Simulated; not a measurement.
**ZnRe in the Bh ordering: electron–phonon coupling and resistivity**

The plan: relax ZnRe in the Bh ordering, check its phonons, and, if the lattice is stable, compute its Eliashberg function and ρ(T).

Method: DFT PBEsol, scalar-relativistic, plane waves, PAW.

The structure was built from a prototype and need not be the compound's stable phase.

**1. The structure**

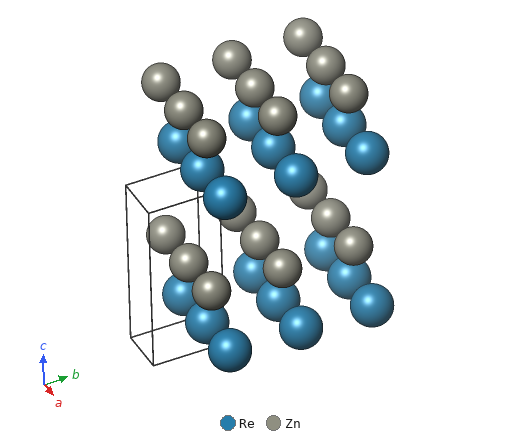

The starting structure, seen slightly off an axis (rhenium blue, zinc grey). 3×3×2 cells are drawn.

**2. Rough relaxation**

Large forces or a large pressure at the start call for a first relaxation with loose thresholds.

Input file input.yaml:

```yaml
crystal:
  lattice:
    - [2.76295, 0.0, 0.0]
    - [-1.38147, 2.39278, 0.0]
    - [0.0, 0.0, 4.5119]
  atoms:
    - { symbol: Re, position: [0.33333333, 0.66666667, 0.25] }
    - { symbol: Zn, position: [0.66666667, 0.33333333, 0.75] }
kpoints:
  mp_grid: { grid: [9, 9, 4] }
hamiltonian:
  xc: pbesol
scf:
  occupations: { method: gaussian, width: 0.1 }
output:
  forces: true
  stress: true
  eigenvalues: true
relax:
  adjacent_minimum: "off"
  f_tol: 0.05
  max_steps: 80
  cell: { stress_tol: 0.5 }
```

On the command line:

```console
> dft run input.yaml --threads 4 --pin off --max-ram 8192MiB --backend cpu --events-out ev --progress --plain --runs-dir out
```

Numbers of over 12 decimals in the logs are rounded to 6 here.

Log:

```text
The last accepted step is kept in <dir> (removed where the run ends without a failure and the disk answers)
Engine: dft, aarch64-unknown-linux-gnu
Pseudopotentials: kind: paw
Pseudopotential: Re, paw, valence charge 15, recommended cutoff 420 eV (normal), Re.paw
Pseudopotential: Zn, paw, valence charge 12, recommended cutoff 420 eV (normal), Zn.paw
Functional definition: PBEsol
  exchange = pbesol_x
  correlation = pbesol_c
Crystal: 2 atoms, lattice volume = 29.829 Å³
Basis set: ecut = 420 eV, 573 PW (Γ), exchange–correlation on 40×40×64 points (8 copies of the dense FFT grid, shifted against one another)
Bands: 18, of which v1, the nominal top of the filled ones, is band 14 counted from 1 (13 counted from 0)
Symmetry: 12 space group operations
Space group: P-6m2 (ITA 187), of the structure as read, at distance tolerance 3.1e-5 Å
k-points: 36 of 324 (time reversal used)
Non-local potential: Re, projectors of the file, l = 0: 3, l = 1: 2, l = 2: 2, l = 3: 1
Non-local potential: Zn, projectors of the file, l = 0: 2, l = 1: 2, l = 2: 3, l = 3: 1
PAW form: soft (Blöchl's): semilocal exchange-correlation on the pseudo side does not see the compensation charge
PAW frozen core: Re, regenerated for the run's functional, and the local potential with it (the file was generated under x = pbe(κ = 0.804, μ = 0.219515), c = pbe(β = 0.066725))
PAW frozen core: Zn, regenerated for the run's functional, and the local potential with it (the file was generated under x = pbe(κ = 0.804, μ = 0.219515), c = pbe(β = 0.066725))
PAW one-centre angular grid: Re, 590 points (default); XC on 64 Gauss nodes
PAW one-centre angular grid: Zn, 590 points (default); XC on 64 Gauss nodes
Initial density: superposition of atomic densities (neutral atoms: chi_scale 0, normalization atom), corrected by the library's trained network
Initial wavefunctions: pseudopotential atomic-orbital guess
Functional: x = pbesol(κ = 0.804, μ = 0.123457), c = pbesol(β = 0.046)
SCF iter   1: F=—  HF=-14017.615046 eV  |F-HF|=—  |Δ(HF+E_count)|=         —  Δρ=1.04e-2  dr2=6.13e-2  ethr=1.77e-3  ⟨swp⟩=5.0  Hψ=3141  notcnv=0
preconditioner: auto → none  [metal: Δε(μ)=0.073 eV  Ē_g=9.928 eV  σ=0.100 eV  W_gap=0.37  n_scr=8 (ndim 8)  ℏωp=29.6 eV  f_vac=0.000  D(μ)=1.42/eV (n_scr^D=10)  sad-step TF]
SCF iter   2: F=—  HF=-14017.608554 eV  |F-HF|=—  |Δ(HF+E_count)|=   6.49e-3  Δρ=7.09e-3  dr2=4.07e-2  ethr=2.27e-4  ⟨swp⟩=1.0  Hψ=937  notcnv=0
SCF iter   3: F=—  HF=-14017.601897 eV  |F-HF|=—  |Δ(HF+E_count)|=   6.66e-3  Δρ=4.65e-3  dr2=8.64e-3  ethr=1.51e-4  ⟨swp⟩=2.3  Hψ=1050  notcnv=0
SCF iter   4: F=—  HF=-14017.599159 eV  |F-HF|=—  |Δ(HF+E_count)|=   2.74e-3  Δρ=9.20e-4  dr2=1.14e-4  ethr=3.20e-5  ⟨swp⟩=2.0  Hψ=1205  notcnv=0  defer=1
SCF iter   5: F=—  HF=-14017.599121 eV  |F-HF|=—  |Δ(HF+E_count)|=   3.79e-5  Δρ=1.82e-4  dr2=5.44e-6  ethr=4.23e-7  ⟨swp⟩=2.0  Hψ=892  notcnv=0  defer=1
SCF iter   6: F=—  HF=-14017.599121 eV  |F-HF|=—  |Δ(HF+E_count)|=   2.02e-7  Δρ=1.76e-5  dr2=1.11e-7  ethr=2.01e-8  ⟨swp⟩=2.1  Hψ=858  notcnv=0  defer=1
SCF iter   7: F=-14017.599121 eV  HF=-14017.599121 eV  |F-HF|=1.36e-8  |Δ(HF+E_count)|=   1.55e-8  Δρ=6.21e-6  dr2=1.69e-8  ethr=3.70e-10  ⟨swp⟩=4.8  Hψ=2367  notcnv=0
SCF 1 converged in 7 iterations: F = -14017.599121 eV  dr2 = 1.69e-8
  greatest PAW one-centre occupation: 0.999 electrons in one spin orbital (limit 2), on the Re atom at site 0 (counted from 0), in its partial waves of l = 0
relax step   1: F+E_penalty+E_count = -14017.59912103 eV  Δ(F+E_penalty+E_count) = +0.000e0 eV  max|allowed force component| = 3.238e-17 eV/Å  Δτ_max = 0.0000 Å  P = -11.761 GPa  Ω = 29.829 Å³  (7 SCF iters, dr2 threshold 1.00e-7 eV, accepted)
Crystal: 2 atoms, lattice volume = 26.529 Å³
Basis set: ecut = 420 eV, 549 PW (Γ), exchange–correlation on 40×40×64 points (8 copies of the dense FFT grid, shifted against one another)
Initial density: handed on by an earlier stage of this run
Initial wavefunctions: those handed on with the density
iter 1 solved again at ethr=2.66e-4 eV; its pass at ethr=3.10e-3 eV (dr2=7.17e-2 eV) is discarded
SCF iter   1: F=—  HF=-14017.580042 eV  |F-HF|=—  |Δ(HF+E_count)|=         —  Δρ=1.52e-2  dr2=7.34e-2  ethr=2.66e-4  ⟨swp⟩=1.0  Hψ=3792  notcnv=0
preconditioner: auto → none  [metal: Δε(μ)=0.030 eV  Ē_g=10.671 eV  σ=0.100 eV  W_gap=0.17  n_scr=2 (ndim 8)  ℏωp=31.4 eV  f_vac=0.000  D(μ)=2.01/eV (n_scr^D=22)]
SCF iter   2: F=—  HF=-14017.564566 eV  |F-HF|=—  |Δ(HF+E_count)|=   1.55e-2  Δρ=2.41e-3  dr2=6.09e-4  ethr=2.66e-4  ⟨swp⟩=2.0  Hψ=1124  notcnv=0
SCF iter   3: F=—  HF=-14017.563633 eV  |F-HF|=—  |Δ(HF+E_count)|=   9.33e-4  Δρ=1.86e-3  dr2=4.86e-4  ethr=2.25e-6  ⟨swp⟩=2.0  Hψ=1277  notcnv=0
SCF iter   4: F=—  HF=-14017.563567 eV  |F-HF|=—  |Δ(HF+E_count)|=   6.53e-5  Δρ=5.23e-4  dr2=7.14e-5  ethr=1.80e-6  ⟨swp⟩=2.0  Hψ=826  notcnv=0
SCF iter   5: F=—  HF=-14017.563534 eV  |F-HF|=—  |Δ(HF+E_count)|=   3.37e-5  Δρ=1.70e-4  dr2=6.38e-6  ethr=2.65e-7  ⟨swp⟩=2.0  Hψ=874  notcnv=0
SCF iter   6: F=—  HF=-14017.563534 eV  |F-HF|=—  |Δ(HF+E_count)|=   3.10e-7  Δρ=3.12e-5  dr2=2.07e-7  ethr=7.41e-10  ⟨swp⟩=5.2  Hψ=3446  notcnv=0
SCF iter   7: F=-14017.563534 eV  HF=-14017.563534 eV  |F-HF|=4.00e-8  |Δ(HF+E_count)|=   4.80e-8  Δρ=1.11e-5  dr2=4.41e-8  ethr=7.41e-10  ⟨swp⟩=4.0  Hψ=2255  notcnv=0
SCF 2 converged in 7 iterations: F = -14017.563534 eV  dr2 = 4.41e-8
relax step   2: F+E_penalty+E_count = -14017.56353385 eV  Δ(F+E_penalty+E_count) = +3.559e-2 eV  max|allowed force component| = 1.388e-16 eV/Å  Δτ_max = 0.0000 Å  P = +18.449 GPa  Ω = 26.529 Å³  energy of the carried Pulay correction = +2.872e-3 eV  (7 SCF iters, dr2 threshold 2.00e-7 eV, rejected (line search))
Crystal: 2 atoms, lattice volume = 28.445 Å³
iter 1 solved again at ethr=1.04e-4 eV; its pass at ethr=3.10e-3 eV (dr2=2.81e-2 eV) is discarded
SCF iter   1: F=—  HF=-14017.668347 eV  |F-HF|=—  |Δ(HF+E_count)|=         —  Δρ=8.86e-3  dr2=2.84e-2  ethr=1.04e-4  ⟨swp⟩=1.0  Hψ=3646  notcnv=0
preconditioner: auto → none  [metal: Δε(μ)=0.111 eV  Ē_g=10.375 eV  σ=0.100 eV  W_gap=0.45  n_scr=8 (ndim 8)  ℏωp=30.3 eV  f_vac=0.000  D(μ)=1.53/eV (n_scr^D=22)]
SCF iter   2: F=—  HF=-14017.661806 eV  |F-HF|=—  |Δ(HF+E_count)|=   6.54e-3  Δρ=1.70e-3  dr2=4.06e-4  ethr=1.04e-4  ⟨swp⟩=2.0  Hψ=1130  notcnv=0
SCF iter   3: F=—  HF=-14017.661344 eV  |F-HF|=—  |Δ(HF+E_count)|=   4.62e-4  Δρ=1.20e-3  dr2=2.26e-4  ethr=1.51e-6  ⟨swp⟩=2.0  Hψ=1230  notcnv=0
SCF iter   4: F=—  HF=-14017.661308 eV  |F-HF|=—  |Δ(HF+E_count)|=   3.66e-5  Δρ=3.18e-4  dr2=2.03e-5  ethr=8.36e-7  ⟨swp⟩=2.0  Hψ=825  notcnv=0
SCF iter   5: F=—  HF=-14017.661301 eV  |F-HF|=—  |Δ(HF+E_count)|=   6.63e-6  Δρ=9.02e-5  dr2=7.75e-7  ethr=7.54e-8  ⟨swp⟩=2.1  Hψ=915  notcnv=0
SCF iter   6: F=—  HF=-14017.661299 eV  |F-HF|=—  |Δ(HF+E_count)|=   1.62e-6  Δρ=1.33e-5  dr2=3.46e-8  ethr=2.87e-9  ⟨swp⟩=2.2  Hψ=979  notcnv=0
SCF iter   7: F=-14017.661299 eV  HF=-14017.661299 eV  |F-HF|=2.36e-10  |Δ(HF+E_count)|=   9.44e-9  Δρ=1.19e-6  dr2=3.53e-10  ethr=7.41e-12  ⟨swp⟩=3.8  Hψ=2920  notcnv=0
SCF 3 converged in 7 iterations: F = -14017.661299 eV  dr2 = 3.53e-10
relax step   3: F+E_penalty+E_count = -14017.66129941 eV  Δ(F+E_penalty+E_count) = -6.218e-2 eV  max|allowed force component| = 1.203e-16 eV/Å  Δτ_max = 0.0000 Å  P = -1.613 GPa  Ω = 28.445 Å³  energy of the carried Pulay correction = +1.165e-3 eV  (7 SCF iters, accepted)
[...]
relax step   4: F+E_penalty+E_count = -14017.66243205 eV  Δ(F+E_penalty+E_count) = -1.133e-3 eV  max|allowed force component| = 9.714e-17 eV/Å  Δτ_max = 0.0000 Å  P = -0.032 GPa  Ω = 28.261 Å³  energy of the carried Pulay correction = +1.324e-3 eV  (6 SCF iters, dr2 threshold 2.00e-7 eV, accepted)
Basis set: ecut = 420 eV, 549 PW (Γ), exchange–correlation on 40×40×60 points (8 copies of the dense FFT grid, shifted against one another)
Initial wavefunctions: pseudopotential atomic-orbital guess (no wavefunctions were taken with the density)
iter 1 solved again at ethr=4.25e-8 eV; its pass at ethr=3.10e-3 eV (dr2=1.15e-5 eV) is discarded
SCF iter   1: F=—  HF=-14017.661227 eV  |F-HF|=—  |Δ(HF+E_count)|=         —  Δρ=1.55e-4  dr2=1.09e-6  ethr=4.25e-8  ⟨swp⟩=2.4  Hψ=4664  notcnv=0
preconditioner: auto → none  [metal: Δε(μ)=0.109 eV  Ē_g=10.318 eV  σ=0.100 eV  W_gap=0.47  n_scr=8 (ndim 8)  ℏωp=30.4 eV  f_vac=0.000  D(μ)=1.72/eV (n_scr^D=22)]
SCF iter   2: F=—  HF=-14017.661200 eV  |F-HF|=—  |Δ(HF+E_count)|=   2.64e-5  Δρ=1.02e-4  dr2=9.04e-7  ethr=4.04e-9  ⟨swp⟩=2.4  Hψ=1154  notcnv=0
SCF iter   3: F=—  HF=-14017.661200 eV  |F-HF|=—  |Δ(HF+E_count)|=   1.13e-7  Δρ=2.73e-5  dr2=1.06e-7  ethr=3.35e-9  ⟨swp⟩=2.1  Hψ=891  notcnv=0
iter 4 did not close the SCF: its close was put off for the readings that it lacked (scf_convergence_deferred on its scf_iter line)
SCF iter   4: F=-14017.661200 eV  HF=-14017.661200 eV  |F-HF|=3.49e-10  |Δ(HF+E_count)|=   8.16e-8  Δρ=4.17e-6  dr2=1.51e-9  ethr=3.93e-10  ⟨swp⟩=2.0  Hψ=961  notcnv=0
iter 5 did not close the SCF: its close was put off for the readings that it lacked (scf_convergence_deferred on its scf_iter line)
SCF iter   5: F=-14017.661200 eV  HF=-14017.661200 eV  |F-HF|=1.27e-11  |Δ(HF+E_count)|=  5.57e-10  Δρ=1.07e-6  dr2=1.01e-10  ethr=5.61e-12  ⟨swp⟩=1.3  Hψ=710  notcnv=0
SCF iter   6: F=-14017.661200 eV  HF=-14017.661200 eV  |F-HF|=7.28e-12  |Δ(HF+E_count)|=  2.18e-11  Δρ=9.92e-8  dr2=4.17e-12  ethr=1.00e-12  ⟨swp⟩=2.4  Hψ=1969  notcnv=0
SCF 5 converged in 6 iterations: F = -14017.661200 eV  dr2 = 4.17e-12
relax step   5: F+E_penalty+E_count = -14017.66120021 eV  Δ(F+E_penalty+E_count) = +1.232e-3 eV  max|allowed force component| = 9.252e-17 eV/Å  Δτ_max = 0.0000 Å  P = -0.050 GPa  Ω = 28.261 Å³  stress off target by 5.10e-2 GPa  SCF on the basis re-selected at this cell (its energy is not comparable with the rows above)  (6 SCF iters)
basis re-selected at this cell: Δ(F+E_penalty+E_count) = +1.232e-3 eV, ΔP = -0.018 GPa vs the last step (what re-selecting the basis moved, of the pressure what is left beyond the Pulay correction that the steps carried, after the strain that the cell walked since its last selection, with what the two solves' SCF thresholds leave and, on support functions, any second-order correction that the steps lacked; it is no measure of the basis error at this ecutwfc). The dense FFT grid was sized anew with the basis: this SCF ran on 20×20×30 points, the steps before it on 20×20×32, so part of this shift can come from that change (see relax.cell in the input reference). [rest of the remark cut]
SCF converged after 6 iterations
Free energy (F): -14017.661200 eV
Harris-Foulkes:  -14017.661200 eV  (|F-HF|=7.28e-12)
Internal energy: -14017.652579 eV  (E = F + TS)
E sigma→0 (E₀):  -14017.656890 eV
Entropy (-TS):   -0.008621 eV (-4.311 meV/atom)
Fermi energy:    18.408959 eV
--- Per-component energies (eV) ---
  E_band       = -18.729032
  E_kinetic    = 672.631156
  E_local      = -2235.217772  (includes V_loc(G=0)·N_el)
  E_nonlocal   = 662.429336
  E_hartree    = 886.924365
  E_xc         = -538.094289
  E_vxc        = -358.064438  (∫ρ·V_xc dr)
  E_paw        = -10317.613478  (= ΣΔE_a)
  E_vpaw       = -534.355610  (= ΣTr[D̂ρ^β])
  E_aug_tail   = -0.000439  (compensation charges beyond the density's cutoff)
  E_ewald      = -3149.742074
  E_core_change = 1.030616  (= ΣΔE_core)
  E_smearing   = -0.008621  (= −TS)
  E_closure    = -0.000000  (closes the sum)
  Σ components = -14017.661200   (vs F -14017.661200, Δ=0.00e0)
--- Forces (eV/Å), atoms counted from 1 ---
  atom   1  Re    -0.00000000     0.00000000     0.00000000
  atom   2  Zn     0.00000000    -0.00000000    -0.00000000
  max |Σ_I F_I| component: 3.70e-17 eV/Å
--- Stress (GPa, compression-positive) ---
       -0.050980       0.000000      -0.000000
        0.000000      -0.050980       0.000000
       -0.000000       0.000000      -0.047986
  P = ⅓ Tr σ = -0.0500 GPa (-0.500 kbar)
--- Band table (eV; the first three rows and the last of 36) ---
  k-point 0: bands = [... 10 lower, 13.1899, 16.7579, 17.0137, 17.0137, 20.2444, 20.2444, 23.4070, 32.4239]
  k-point 1: bands = [... 10 lower, 12.4991, 15.6916, 17.0595, 17.0595, 20.2112, 20.2112, 25.5778, 32.4001]
  k-point 2: bands = [... 10 lower, 11.5021, 15.1031, 17.1074, 17.1074, 20.1759, 20.1759, 27.9010, 32.2956]
  k-point 35: bands = [... 10 lower, 15.0126, 15.7385, 16.3897, 18.6001, 19.7523, 23.3770, 24.6388, 25.5259]
--- Relaxed structure (4 steps of the walk, 3 accepted, 1 SCFs on fresh bases) ---
  F+E_penalty+E_count = -14017.66120021 eV   max|allowed force component| = 9.252e-17 eV/Å   (the final SCF, on the basis selected at the relaxed cell)
  cell:  # Å, volume = 28.2605 Å³
    - [2.708875, -2.8302567709731387e-6, 0.0]
    - [-1.354435, 2.345956, 0.0]
    - [0.0, 0.0, 4.447041]
  atoms:
    - { symbol: Re, position: [0.333333, 0.666667, 0.25] }
    - { symbol: Zn, position: [0.666667, 0.333333, 0.75] }
```

The job ended after 4.2 s (4 threads of Arm Neoverse V1, shared host; peak memory 0.33 GiB; 14 s of CPU time).

The steps of the relaxation:

```
step  energy less that of the first step (eV)  largest force component (eV/Å)  pressure (GPa)  volume (Å³)
   1                                   0.0000                          0.0000          -11.76        29.83
   2                                   0.0356                          0.0000           18.45        26.53
   3                                  -0.0622                          0.0000           -1.61        28.44
   4                                  -0.0633                          0.0000           -0.03        28.26
  5*                                  -0.0621                          0.0000           -0.05        28.26
```

Relaxation steps marked * repeat the geometry before them on a plane-wave basis chosen anew for their cell, so energy and pressure can jump there. Relaxation step 2 was tried and not accepted.

Forces are held to the 12 operations that the run works with; a distortion that breaks them can't arise in this run.

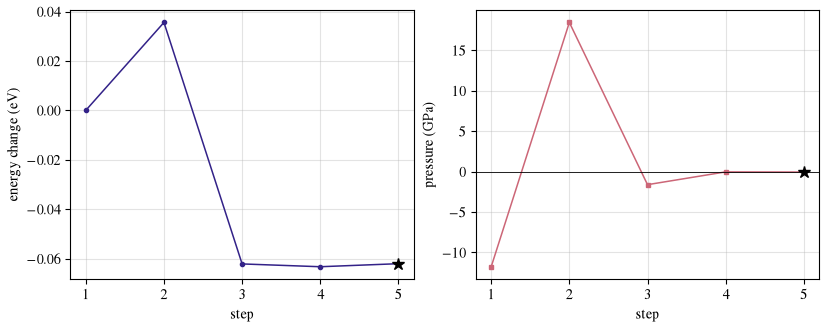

Energy and pressure along the relaxation. Stars mark steps on a basis chosen anew.

```
conventional cell, symmetrised  before  after  change
                         a (Å)   2.763  2.709  -2.0 %
                         b (Å)   2.763  2.709  -2.0 %
                         c (Å)   4.512  4.447  -1.4 %
              volume (Å³/atom)   14.91  14.13  -5.3 %
```

Final coordinates:

```cif
data_structure
_symmetry_space_group_name_H-M 'P 1'
_symmetry_Int_Tables_number 1
_cell_length_a 2.7089
_cell_length_b 2.7089
_cell_length_c 4.4470
_cell_angle_alpha 90.000
_cell_angle_beta 90.000
_cell_angle_gamma 120.000
_cell_volume 28.26
loop_
_atom_site_label
_atom_site_type_symbol
_atom_site_fract_x
_atom_site_fract_y
_atom_site_fract_z
_atom_site_occupancy
Re1 Re 0.33333 0.66667 0.25000 1
Zn2 Zn 0.66667 0.33333 0.75000 1
```

Numbers from this step:

* pressure: -0.04998 GPa
* volume per atom: 14.13 Å³
* metallic on mesh: yes
* gap on the k-mesh: 0 eV

The largest force is now zero by symmetry and the largest stress component 0.051 GPa.

**3. Relaxation**

The structure is brought to rest under this functional.

Input file input.yaml:

```yaml
crystal:
  lattice:
    - [2.7088754862, -2.8303e-06, 0.0]
    - [-1.354435292, 2.3459564019, 0.0]
    - [0.0, 0.0, 4.4470412836]
  atoms:
    - { symbol: Re, position: [0.3333333333, 0.6666666667, 0.25] }
    - { symbol: Zn, position: [0.6666666667, 0.3333333333, 0.75] }
kpoints:
  mp_grid: { grid: [12, 12, 8] }
hamiltonian:
  xc: pbesol
scf:
  occupations: { method: gaussian, width: 0.1 }
output:
  forces: true
  stress: true
  eigenvalues: true
  write_density: true
  write_potential: true
  elf: true
  volumetric_format: npy
relax:
  adjacent_minimum: "off"
  f_tol: 0.005
  max_steps: 80
  cell: { stress_tol: 0.05 }
```

Log:

```text
[the first part of the log is left out]
  E_xc         = -538.203408
  E_vxc        = -358.211883  (∫ρ·V_xc dr)
  E_paw        = -10317.406693  (= ΣΔE_a)
  E_vpaw       = -533.977859  (= ΣTr[D̂ρ^β])
  E_aug_tail   = -0.000417  (compensation charges beyond the density's cutoff)
  E_ewald      = -3153.973878
  E_core_change = 1.030616  (= ΣΔE_core)
  E_smearing   = -0.004857  (= −TS)
  E_closure    = 0.000000  (closes the sum)
  Σ components = -14017.686386   (vs F -14017.686386, Δ=0.00e0)
[...]
--- Stress (GPa, compression-positive) ---
       -0.022611       0.000000       0.000000
       -0.000000      -0.022611       0.000000
        0.000000       0.000000      -0.023033
  P = ⅓ Tr σ = -0.0228 GPa (-0.228 kbar)
--- Band table (eV; the first three rows and the last of 95) ---
[...]
--- Relaxed structure (3 steps of the walk, 3 accepted, 1 SCFs on fresh bases) ---
[...]
cell:  # Å, volume = 28.1546 Å³
    - [2.714708, -2.8363872640945607e-6, 0]
    - [-1.357352, 2.351008, -2.548540532838113e-19]
    - [0, -4.831063762875132e-19, 4.411358]
  atoms:
    - { symbol: Re, position: [0.333333, 0.666667, 0.25] }
    - { symbol: Zn, position: [0.666667, 0.333333, 0.75] }
```

Run time: 7.2 s. Hardware: 4 threads; peak memory 0.4 GiB.

Step by step:

```
step  energy less that of the first step (eV)  largest force component (eV/Å)  pressure (GPa)  volume (Å³)
   1                                   0.0000                          0.0000           -0.62        28.26
   2                                  -0.0020                          0.0000            0.20        28.12
   3                                  -0.0022                          0.0000           -0.02        28.15
   4                                  -0.0021                          0.0000           -0.02        28.15
```

The log counts 1 steps on a newly chosen plane-wave basis, not all of them marked here; energy and pressure can jump at such steps.

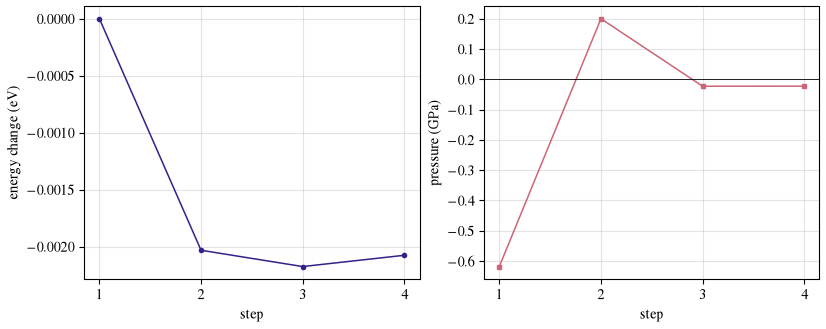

Energy and pressure along the relaxation.

```
conventional cell, symmetrised  before  after  change
                         a (Å)   2.709  2.715  +0.2 %
                         b (Å)   2.709  2.715  +0.2 %
                         c (Å)   4.447  4.411  -0.8 %
              volume (Å³/atom)   14.13  14.08  -0.4 %
```

The relaxed structure:

```xyz
2
Lattice="2.7147 0.0000 0.0000 -1.3574 2.3510 0.0000 0.0000 0.0000 4.4114" Properties=species:S:1:pos:R:3 pbc="T T T"
Re    0.0000    1.5673    1.1028
Zn    1.3574    0.7837    3.3085
```

This step gave:

```yaml
pressure: -0.02275 GPa
volume_per_atom: 14.08 Å³
```

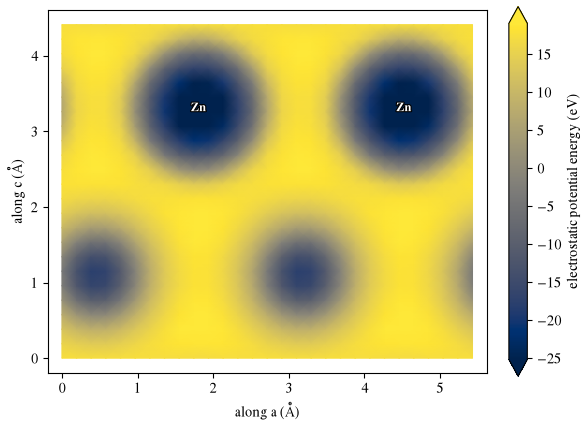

Electrostatic potential energy in the ac plane at fractional y = 0.333, with atoms of Zn within 0.2 Å of it. With pseudopotentials it is smooth inside the atoms' cores, unlike the true potential.

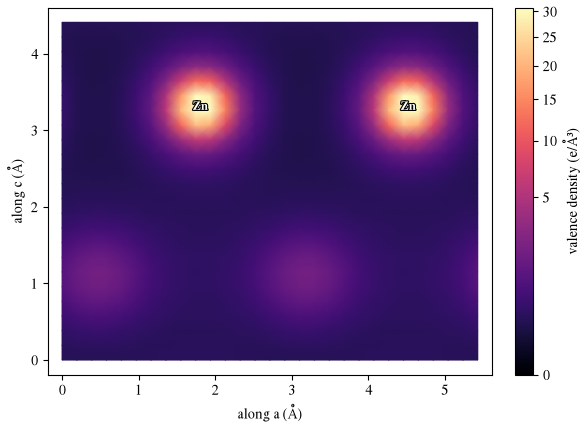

Valence density in the ac plane at fractional y = 0.333, with atoms of Zn within 0.2 Å of it. It is the smooth field of the valence electrons, not physical close to the nuclei. The colour scale is stretched toward low values.

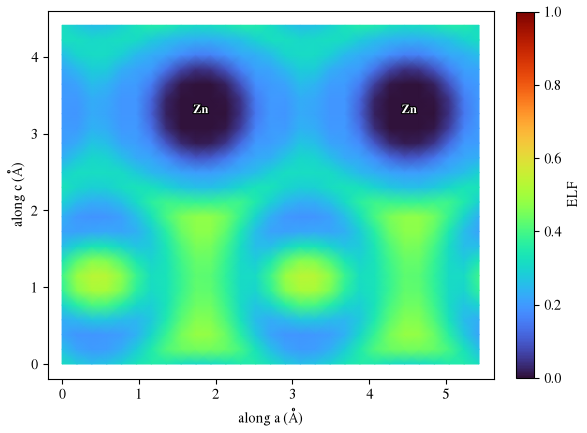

ELF in the ac plane at fractional y = 0.333, with atoms of Zn within 0.2 Å of it. It is the smooth field of the valence electrons, not physical close to the nuclei.

The largest force is now zero by symmetry and the largest stress component 0.023 GPa.

(Continued in part 2 of 4.)

[Logs are printed without paths, hosts, clocks, repeated set-up lines and the standing remarks that a program may print on its own settings, such as how far it seeks lower states.]

[Hosts, paths, dates, database ids (printed as entryN), source tags and the programs' standing remarks are cut or masked in the printed files.]
